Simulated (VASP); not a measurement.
# CuO (Tenorite): convergence with the SCF solver and precision settings

Aim: find what the SCF solver and precision settings change for CuO (Tenorite), and what they cost. The series runs use LDA. The SCF solver tried: ALGO = Normal; ALGO = Fast; ALGO = VeryFast; ALGO = All; ALGO = Damped; AMIX = 0.1, BMIX = 0.01; AMIX = 0.8; IMIX = 1, AMIX = 0.2. The precision settings tried: PREC = Low; PREC = Medium; PREC = Normal; PREC = Single; PREC = Accurate; LREAL = Auto; ADDGRID = .TRUE.; LASPH = .FALSE.. The start is a cell from a database of measured crystal structures.

Main program and level: VASP 6.6.1; LDA, no spin polarisation; plane waves and PAW (Cu, O).

### Step 1. The starting structure

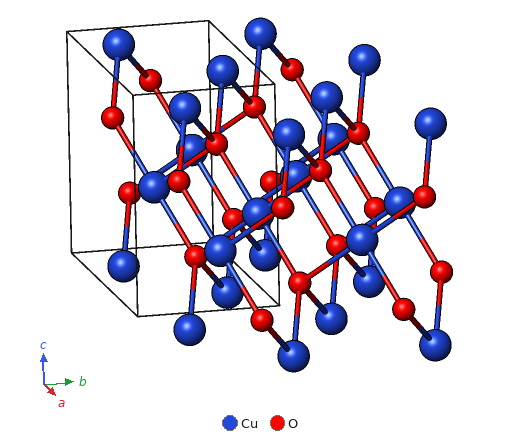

The starting structure, seen slightly off an axis (copper blue, oxygen red). 2×2×1 cells are drawn. This picture shows the conventional cell, with its axes. Some periodic images of atoms are drawn too.

Structure file:

```xyz
4
Lattice="2.3418 -1.7113 0.0000 2.3418 1.7113 0.0000 -0.8500 0.0000 5.0579" Properties=species:S:1:pos:R:3 pbc="T T T"
Cu    1.1709    0.8557    0.0000
Cu    0.7459   -0.8557    2.5289
O     2.1293   -0.2793    1.2645
O     1.7043    0.2793    3.7934
```

### Step 2. SCF solver: ALGO = Normal

All solvers should reach one answer; they differ in cycles and robustness. LDA, the lowest rung, knows the local density alone.

INCAR

```
SYSTEM = CuO
PREC = Accurate
ENCUT = 520
EDIFF = 1E-06
NELM = 100
ISMEAR = -1
SIGMA = 0.05
LREAL = .FALSE.
ALGO = Normal
GGA = CA
NBANDS = 23
LASPH = .TRUE.
LORBIT = 11
LWAVE = .FALSE.
LCHARG = .FALSE.
KPAR = 4
ISIF = 2
```

POSCAR

```
CuO
1.0
    2.3418500000     -1.7113000000      0.0000000000
    2.3418500000      1.7113000000      0.0000000000
   -0.8500274268      0.0000000000      5.0578693947
Cu O
2 2
Direct
    0.0000000000      0.5000000000      0.0000000000
    0.5000000000      0.0000000000      0.5000000000
    0.5816000000      0.4184000000      0.2500000000
    0.4184000000      0.5816000000      0.7500000000
```

KPOINTS

```
Automatic mesh
0
Gamma
8 8 5
0 0 0
```

Potentials, in the order of the species: Cu and O (PBE family, release 64).

On the command line:

```sh
mpirun -np 4 vasp_std
```

Log:

```text
[banner, memory and clock lines left out]
running    4 mpi-ranks, on    1 nodes
 distrk:  each k-point on    1 cores,    4 groups
 distr:  one band on    1 cores,    1 groups

 POSCAR found type information on POSCAR CuO
 POSCAR found :  2 types and       4 ions
|                                                                             |
|               ----> ADVICE to this user running VASP <----                  |
|                                                                             |
|     You enforced a specific xc type in the INCAR file but a different       |
|     [... a line on the potential file left out ...]
|     I HOPE YOU KNOW WHAT YOU ARE DOING!                                     |
|                                                                             |

 LDA part: xc-table for (Slater(with rela. corr.)+CA(PZ))
 , standard interpolation
 POSCAR, INCAR and KPOINTS ok, starting setup
 FFT: planning ... GRIDC
 FFT: planning ... GRID_SOFT
 FFT: planning ... GRID
 WAVECAR not read
 entering main loop
       N       E                     dE             d eps       ncg     rms          rms(c)
DAV:   1     0.295346746150E+03    0.29535E+03   -0.16710E+04  4438   0.233E+03
DAV:   2     0.929479719730E+01   -0.28605E+03   -0.26674E+03  4362   0.417E+02
DAV:   3    -0.280680465390E+02   -0.37363E+02   -0.35328E+02  5613   0.170E+02
DAV:   4    -0.293552768853E+02   -0.12872E+01   -0.12819E+01  5094   0.331E+01
DAV:   5    -0.293788337766E+02   -0.23557E-01   -0.23545E-01  5552   0.390E+00    0.176E+01
DAV:   6    -0.271054154262E+02    0.22734E+01   -0.47039E+01  6191   0.174E+02    0.138E+01
DAV:   7    -0.231688426013E+02    0.39366E+01   -0.11542E+01  5117   0.127E+02    0.263E+00
DAV:   8    -0.233081665465E+02   -0.13932E+00   -0.20237E+00  4516   0.101E+01    0.169E+00
DAV:   9    -0.232571343154E+02    0.51032E-01   -0.77072E-02  6908   0.658E+00    0.456E-01
DAV:  10    -0.232540654130E+02    0.30689E-02   -0.14654E-02  5811   0.152E+00    0.384E-01
DAV:  11    -0.232521661698E+02    0.18992E-02   -0.68868E-03  6555   0.767E-01    0.765E-02
DAV:  12    -0.232521893731E+02   -0.23203E-04   -0.44323E-04  5990   0.289E-01    0.560E-02
DAV:  13    -0.232521515186E+02    0.37855E-04   -0.12099E-04  6901   0.123E-01    0.412E-03
DAV:  14    -0.232521518986E+02   -0.38003E-06   -0.75570E-06  4593   0.280E-02
   1 F= -.23252152E+02 E0= -.23243354E+02  d E =-.175954E-01
```

The job ended after 25 s (4 MPI ranks of Intel Xeon Platinum 8259CL at 2.50GHz (Skylake/Cascade Lake), shared host; peak memory 0.75 GiB).

The logs omit lines about the potential files and the build; timing stands in the text.

From OUTCAR (step 2):

```text
ion  position               nearest neighbor table
   1  0.000  0.500  0.000-   3 1.95   4 1.95   4 1.96   3 1.96
   2  0.500  0.000  0.500-   4 1.95   3 1.95   4 1.96   3 1.96
   3  0.582  0.418  0.250-   2 1.95   1 1.95   2 1.96   1 1.96
   4  0.418  0.582  0.750-   1 1.95   2 1.95   2 1.96   1 1.96

  LATTYP: Found a base centered monoclinic cell.
 ALAT       =     4.6837000000
 B/A-ratio  =     0.7307470589
 C/A-ratio  =     1.0950317057
 COS(beta)  =    -0.1657361228

 Subroutine GETGRP returns: Found  4 space group operations
 (whereof  2 operations were pure point group operations)

The static configuration has the point symmetry S_2 .
 The point group associated with its full space group is C_2h.

 Found     93 irreducible k-points:

   k-points           NKPTS =     93   k-points in BZ     NKDIM =     93   number of bands    NBANDS=     23

   dimension x,y,z NGX =    24 NGY =   24 NGZ =   40
   dimension x,y,z NGXF=    48 NGYF=   48 NGZF=   80

   ENCUT  =  520.0 eV  38.22 Ry    6.18 a.u.   5.39  5.39  9.54*2*pi/ulx,y,z

   NELECT =      34.0000    total number of electrons

 k-points in reciprocal lattice and weights: Automatic mesh
   0.00000000  0.00000000  0.00000000       0.003
   0.12500000 -0.00000000  0.00000000       0.013
   0.25000000 -0.00000000  0.00000000       0.013
   0.37500000 -0.00000000  0.00000000       0.013
   0.50000000 -0.00000000  0.00000000       0.006
   0.12500000  0.12500000 -0.00000000       0.006
   0.25000000  0.12500000  0.00000000       0.013
   0.37500000  0.12500000  0.00000000       0.013
   0.50000000  0.12500000  0.00000000       0.013
[...]
-0.12500000 -0.25000000  0.40000000       0.013
  -0.12500000 -0.12500000  0.40000000       0.006

 average (electrostatic) potential at core
       1 -65.3334       2 -65.3334       3 -70.3262       4 -70.3262

 E-fermi :   5.2655

 k-point     1 :       0.0000    0.0000    0.0000
  band No.  band energies     occupation
    ...
     12       2.6467      2.00000
     13       2.8727      2.00000
     14       3.0481      2.00000
     15       3.1050      2.00000
     16       3.6241      2.00000
     17       5.4927      0.02105
     18       6.2064      0.00000
     19       7.0107      0.00000
     20      11.2359      0.00000
     21      13.3491      0.00000
    ...

 k-point     2 :       0.1250   -0.0000    0.0000
  band No.  band energies     occupation
    ...
     12       2.9106      2.00000
     13       3.0604      2.00000
     14       3.1584      2.00000
     15       3.1797      2.00000
     16       3.6235      2.00000
     17       5.3335      0.40849
     18       6.0628      0.00000
     19       7.5990      0.00000
     20      11.9029      0.00000
     21      12.9751      0.00000
    ...

 k-point     3 :       0.2500   -0.0000    0.0000
  band No.  band energies     occupation
    ...
     13       3.0691      2.00000
     14       3.4588      2.00000
     15       3.4661      2.00000
     16       3.6321      2.00000
     17       5.1762      1.71264
     18       5.8503      0.00002
     19       8.8801      0.00000
     20      11.9472      0.00000
     21      13.3701      0.00000
     22      15.1961      0.00000
    ...

  Total       -2.3567015     -1.2492880     -2.8308114      0.0000000      0.0000000      0.0547746
  in kB      -93.1391620    -49.3730894   -111.8764537      0.0000000      0.0000000      2.1647469
  external PRESSURE =     -84.7962350 kB  Pullay stress =       0.0000000 kB

  energy-cutoff  :      520.00
  volume of cell :       40.54
      direct lattice vectors                 reciprocal lattice vectors
     2.341850000 -1.711300000  0.000000000     0.213506416 -0.292175539  0.035881968
     2.341850000  1.711300000  0.000000000     0.213506416  0.292175539  0.035881968
    -0.850027427  0.000000000  5.057869395     0.000000000  0.000000000  0.197711709

 POSITION                                       TOTAL-FORCE (eV/Angst)
 -----------------------------------------------------------------------------------
      1.17092      0.85565      0.00000        -0.000000      0.000000      0.000000
      0.74591     -0.85565      2.52893        -0.000000      0.000000      0.000000
      2.12934     -0.27928      1.26447         0.000000      0.422903      0.000000
      1.70433      0.27928      3.79340         0.000000     -0.422903      0.000000
 -----------------------------------------------------------------------------------
    total drift:                                0.000000      0.000000     -0.000000

  FREE ENERGIE OF THE ION-ELECTRON SYSTEM (eV)
  ---------------------------------------------------
  free  energy   TOTEN  =       -23.2521518986 eV

  energy  without entropy=      -23.2345564858  energy(sigma->0) =      -23.24335419

 total charge
# of ion       s       p       d       tot
------------------------------------------
    1        0.391   0.398   9.148   9.937
    2        0.391   0.398   9.148   9.937
    3        1.563   3.355   0.000   4.917
    4        1.563   3.355   0.000   4.917
--------------------------------------------------
tot          3.907   7.506  18.297  29.709

[... 3 further parts left out ...]
```

This run has no spin polarisation, although Cu can carry a moment. The k-mesh is coarse for a metal. The PAW data sets were made with PBE, though LDA sets exist; this is a small mismatch. Oxides and halides of Cu are often magnetic insulators, and a metal at this level, without U or exact exchange, may be an artefact.

Numbers from this step:

| Quantity | Value |
| --- | --- |
| SCF cycles | 14 |
| electrons | 34 |
| bands | 23 |
| irreducible k-points | 93 |
| symmetry operations | 4 |
| free energy (TOTEN) | -23.25 eV |
| energy at zero smearing | -23.24 eV |
| Fermi energy | 5.266 eV |
| pressure | -8.480 GPa |
| metallic | yes |

The series starts at -5.8108 eV an atom and -8.48 GPa, after 14 cycles in 25 s.

### Step 3. SCF solver: ALGO = Fast

INCAR, as its differences from that of step 2:

```diff
@@ -8,3 +8,3 @@
 LREAL = .FALSE.
-ALGO = Normal
+ALGO = Fast
 GGA = CA
```

POSCAR is that of step 2.

KPOINTS is that of step 2.

On the command line:

```sh
mpirun -np 4 vasp_std
```

Log:

```text
[banner, memory and clock lines left out]
running    4 mpi-ranks, on    1 nodes
[...]
[... a notice as in an earlier step ...]

 LDA part: xc-table for (Slater(with rela. corr.)+CA(PZ))
 , standard interpolation
 POSCAR, INCAR and KPOINTS ok, starting setup
[...]
entering main loop
       N       E                     dE             d eps       ncg     rms          rms(c)
[... 5 cycles as in an earlier step ...]
RMM:   6    -0.269955209635E+02    0.23833E+01   -0.46663E+01  5003   0.101E+02    0.138E+01
RMM:   7    -0.232973791392E+02    0.36981E+01   -0.13669E+01  4873   0.529E+01    0.254E+00
RMM:   8    -0.232910266460E+02    0.63525E-02   -0.56431E-01  5808   0.538E+00    0.169E+00
RMM:   9    -0.232836028455E+02    0.74238E-02   -0.19398E-01  5705   0.427E+00    0.128E+00
[...]
RMM:  14    -0.232521511269E+02    0.29114E-05   -0.88005E-05  5391   0.111E-01    0.891E-03
RMM:  15    -0.232521517533E+02   -0.62639E-06   -0.21978E-05  4807   0.373E-02    0.285E-03
RMM:  16    -0.232521518745E+02   -0.12126E-06   -0.26620E-06  3708   0.189E-02
   1 F= -.23252152E+02 E0= -.23243354E+02  d E =-.175952E-01
```

Wall time 31 s (4 MPI ranks); peak memory 0.75 GiB; 2 min of CPU time.

From OUTCAR (step 3):

```text
  Total       -2.3524735     -1.2472349     -2.8261522      0.0000000      0.0000000      0.0539736
  in kB      -92.9720695    -49.2919526   -111.6923182      0.0000000      0.0000000      2.1330880
  external PRESSURE =     -84.6521134 kB  Pullay stress =       0.0000000 kB

 POSITION                                       TOTAL-FORCE (eV/Angst)
 -----------------------------------------------------------------------------------
      1.17092      0.85565      0.00000         0.000000      0.000000      0.000000
      0.74591     -0.85565      2.52893         0.000000      0.000000      0.000000
      2.12934     -0.27928      1.26447        -0.000000      0.423023      0.000000
      1.70433      0.27928      3.79340         0.000000     -0.423023     -0.000000
 -----------------------------------------------------------------------------------
    total drift:                                0.000000      0.000000     -0.000000

  FREE ENERGIE OF THE ION-ELECTRON SYSTEM (eV)
  ---------------------------------------------------
  free  energy   TOTEN  =       -23.2521518745 eV

  energy  without entropy=      -23.2345566563  energy(sigma->0) =      -23.24335427

[... 2 parts as in an earlier step ...]

[... 1 further part left out ...]
[key lines of the parts left out:]
E-fermi :   5.2655
```

Against the first of the series the energy stays within 0.01 meV an atom; the pressure moves by +0.01 GPa, after 16 cycles in 31 s.

### Step 4. SCF solver: ALGO = VeryFast

INCAR, as its differences from that of step 3:

```diff
@@ -8,3 +8,3 @@
 LREAL = .FALSE.
-ALGO = Fast
+ALGO = VeryFast
 GGA = CA
```

POSCAR is that of step 3.

KPOINTS is that of step 3.

On the command line:

```sh
mpirun -np 4 vasp_std
```

Log:

```text
[... set-up lines as in an earlier step ...]
 entering main loop
       N       E                     dE             d eps       ncg     rms          rms(c)
RMM:   1     0.303138755704E+03    0.30314E+03   -0.13780E+04  2139   0.212E+03
RMM:   2     0.529490654243E+02   -0.25019E+03   -0.26931E+03  2139   0.364E+02
RMM:   3     0.123064539377E+02   -0.40643E+02   -0.38452E+02  2139   0.203E+02
RMM:   4    -0.904380332371E+01   -0.21350E+02   -0.14262E+02  2139   0.160E+02
[...]
RMM:  20    -0.232521512907E+02   -0.14308E-05   -0.66600E-05  5295   0.784E-02    0.586E-03
RMM:  21    -0.232521519913E+02   -0.70064E-06   -0.13170E-05  4821   0.298E-02    0.283E-03
RMM:  22    -0.232521519106E+02    0.80704E-07   -0.99811E-07  3379   0.135E-02
   1 F= -.23252152E+02 E0= -.23243354E+02  d E =-.175951E-01
```

Wall time 42 s (4 MPI ranks); peak memory 0.74 GiB; 2.6 min of CPU time.

From OUTCAR (step 4):

```text
  Total       -2.3304787     -1.2241679     -2.8041610      0.0000000      0.0000000      0.0544332
  in kB      -92.1028108    -48.3803193   -110.8232026      0.0000000      0.0000000      2.1512530
  external PRESSURE =     -83.7687776 kB  Pullay stress =       0.0000000 kB

 POSITION                                       TOTAL-FORCE (eV/Angst)
 -----------------------------------------------------------------------------------
      1.17092      0.85565      0.00000         0.000000      0.000000      0.000000
      0.74591     -0.85565      2.52893         0.000000     -0.000000      0.000000
      2.12934     -0.27928      1.26447        -0.000000      0.422732      0.000000
      1.70433      0.27928      3.79340        -0.000000     -0.422732      0.000000
 -----------------------------------------------------------------------------------
    total drift:                                0.000000      0.000000     -0.000000

  FREE ENERGIE OF THE ION-ELECTRON SYSTEM (eV)
  ---------------------------------------------------
  free  energy   TOTEN  =       -23.2521519106 eV

  energy  without entropy=      -23.2345568267  energy(sigma->0) =      -23.24335437

[... 2 parts as in an earlier step ...]

[... 1 further part left out ...]
[key lines of the parts left out:]
E-fermi :   5.2653
```

Against the first of the series the energy stays within 0.01 meV an atom; the pressure moves by +0.10 GPa, after 22 cycles in 42 s.

### Step 5. SCF solver: ALGO = All

INCAR, as its differences from that of step 4:

```diff
@@ -8,3 +8,3 @@
 LREAL = .FALSE.
-ALGO = VeryFast
+ALGO = All
 GGA = CA
```

POSCAR is that of step 4.

KPOINTS is that of step 4.

On the command line:

```sh
mpirun -np 4 vasp_std
```

Log:

```text
[... set-up lines as in an earlier step ...]
 entering main loop
       N       E                     dE             d eps       ncg     rms           ort
DAV:   1     0.295346746150E+03    0.29535E+03   -0.18118E+04  2139   0.257E+03
DAV:   2     0.929479719730E+01   -0.28605E+03   -0.26674E+03  2139   0.417E+02
DAV:   3    -0.280680465390E+02   -0.37363E+02   -0.35328E+02  2139   0.170E+02
DAV:   4    -0.293552768853E+02   -0.12872E+01   -0.12819E+01  2139   0.331E+01
DAV:   5    -0.293788337766E+02   -0.23557E-01   -0.23545E-01  2139   0.390E+00
SDA:   6    -0.124260637982E+00    0.29255E+02   -0.23545E-01  2139   0.253E+03   0.000E+00
 gam= 0.000 g(H,U,f)=  0.179E+03 0.734E+02 0.545E+00 ort(H,U,f) = 0.000E+00 0.000E+00 0.000E+00
 gam= 0.000 trial= 0.400  step=  0.1554 mean=  0.4000
CGA:   7    -0.180058858365E+02   -0.17882E+02   -0.19641E+02  2139   0.205E+02  -0.159E+02
 gam= 0.081 g(H,U,f)=  0.146E+02 0.589E+01 0.692E-01 ort(H,U,f) =-0.351E+02 0.190E+02 0.239E+00
 gam= 0.081 trial= 0.376  step=  0.4269 mean=  0.3755
[...]
gam= 0.108 trial= 0.399  step=  0.4331 mean=  0.3994
CGA:  15    -0.232520639247E+02   -0.11585E-03   -0.11586E-03  2139   0.318E-03  -0.766E-07
 gam= 0.595 g(H,U,f)=  0.292E-03 0.265E-04 0.398E-06 ort(H,U,f) = 0.731E-05-0.751E-05 0.127E-06
 gam= 0.595 trial= 0.403  step=  0.3728 mean=  0.4027
CGA:  16    -0.232521232549E+02   -0.59330E-04   -0.59330E-04  2139   0.810E-04  -0.116E-09
 gam= 0.254 g(H,U,f)=  0.696E-04 0.113E-04 0.928E-07 ort(H,U,f) = 0.445E-05-0.449E-05 0.410E-07
 gam= 0.254 trial= 0.400  step=  0.5997 mean=  0.3997
CGA:  17    -0.232521475504E+02   -0.24296E-04   -0.24296E-04  2139   0.901E-05  -0.723E-08
 gam= 0.111 g(H,U,f)=  0.819E-05 0.808E-06 0.151E-07 ort(H,U,f) =-0.190E-06 0.159E-06 0.238E-07
 gam= 0.111 trial= 0.420  step=  0.6449 mean=  0.4197
CGA:  18    -0.232521504530E+02   -0.29026E-05   -0.29043E-05  2139   0.506E-05  -0.578E-08
 gam= 0.562 g(H,U,f)=  0.422E-05 0.827E-06 0.119E-07 ort(H,U,f) =-0.435E-06 0.416E-06 0.133E-07
 gam= 0.562 trial= 0.442  step=  0.3317 mean=  0.4423
CGA:  19    -0.232521512922E+02   -0.83920E-06   -0.83867E-06  2139   0.153E-05  -0.193E-08
 gam= 0.303 g(H,U,f)=  0.130E-05 0.230E-06 0.210E-08 ort(H,U,f) = 0.296E-06-0.297E-06-0.795E-09
 gam= 0.303 trial= 0.431  step=  0.6804 mean=  0.4312
 final diagonalization occupied
   1 F= -.23252151E+02 E0= -.23243353E+02  d E =-.175961E-01
```

Run time: 31 s. Hardware: 4 MPI ranks; peak memory 1 GiB.

Parts of OUTCAR (step 5):

```text
  Total       -2.3597760     -1.2534748     -2.8334370      0.0000000      0.0000000      0.0545158
  in kB      -93.2606714    -49.5385594   -111.9802175      0.0000000      0.0000000      2.1545163
  external PRESSURE =     -84.9264828 kB  Pullay stress =       0.0000000 kB

 POSITION                                       TOTAL-FORCE (eV/Angst)
 -----------------------------------------------------------------------------------
      1.17092      0.85565      0.00000         0.000000     -0.000000     -0.000000
      0.74591     -0.85565      2.52893         0.000000      0.000000     -0.000000
      2.12934     -0.27928      1.26447        -0.000000      0.423309      0.000000
      1.70433      0.27928      3.79340        -0.000000     -0.423309     -0.000000
 -----------------------------------------------------------------------------------
    total drift:                                0.000000      0.000000     -0.000000

  FREE ENERGIE OF THE ION-ELECTRON SYSTEM (eV)
  ---------------------------------------------------
  free  energy   TOTEN  =       -23.2521512922 eV

  energy  without entropy=      -23.2345551435  energy(sigma->0) =      -23.24335322

[... 2 parts as in an earlier step ...]

[... 1 further part left out ...]
[key lines of the parts left out:]
E-fermi :   5.2656
```

Against the first of the series the energy stays within 0.01 meV an atom; the pressure moves by -0.01 GPa, after 19 cycles in 31 s.

(Part 1 of 3 ends here.)

[Lines on the potential files, build, host, timing and source positions are cut from VASP's logs without a mark.]

[Logs are printed without paths, hosts, clocks, repeated set-up lines and the standing remarks that a program may print on its own settings, such as how far it seeks lower states.]

[Hosts, paths, dates, database ids (printed as entryN), source tags and the programs' standing remarks are cut or masked in the printed files.]

[A measured line is paired with the nearest computed mode of its activity, which favours agreement.]

[In band tables of VASP the shares of atoms and orbitals are scaled to a sum of 1 inside the atoms' spheres.]
